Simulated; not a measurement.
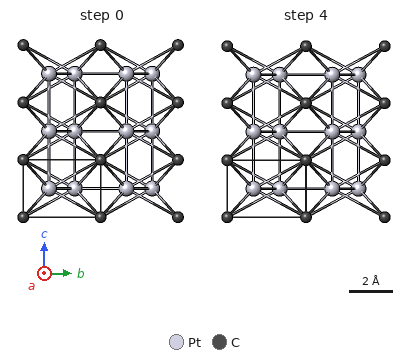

The structure of solid Pt$_{2}$C (a generated structure, set up in P6/mmm) (coarse preliminary run) before (left) and after (right) a relaxation, at one scale.

The picture is a ball-and-stick view of the cell of the calculation, repeated 1 × 2 × 3 with one cell outlined, seen along the a axis.

These are results of DFT PBE, scalar-relativistic, plane waves, PAW, not measurements. Set-up: plane-wave cutoff 420 eV; k-point mesh 6 × 6 × 6; occupations gaussian; smearing width 0.1 eV; no spin polarisation; cell and atoms relaxed; force threshold 0.04 eV/Å; at most 70 steps.

> What changed between the two?

After 3 accepted moves (4 points after the start) the energy has fallen by 14.7 meV per atom. All forces vanish by symmetry, so only the cell relaxes. The pressure goes from 6.57 to 0.05 GPa. The SCF was repeated once at an unchanged geometry on a basis and grid sized afresh for the cell, which shifted the energy by 0.4 meV per atom at most. The atoms keep their places relative to the cell (all moves are under 0.005 Å). The drawn cell changes as follows: a = b 4.251 → 4.325 Å (+1.8 %), c 2.730 → 2.713 Å (−0.6 %); the volume changes by +2.9 %. Some distances before and after: Pt–Pt 2.454 → 2.497 Å, C–Pt 2.808 → 2.842 Å, Pt–Pt 2.730 → 2.713 Å. The space group stays P6/mmm (No. 191).

Limits of the set-up: the k-point mesh is coarse for a cell with partly filled bands.

Time and hardware: the PBE cell relaxation behind this (3 atoms in its input) took 8.9 s of wall time on one thread of Arm Neoverse V1, with a peak memory of 0.31 GiB. Command: `dft run input.yaml --threads 1 --pin off --max-ram 2560MiB --backend cpu --events-out ev --progress --plain --runs-dir out`. The host was shared with other jobs. The program was a development build.
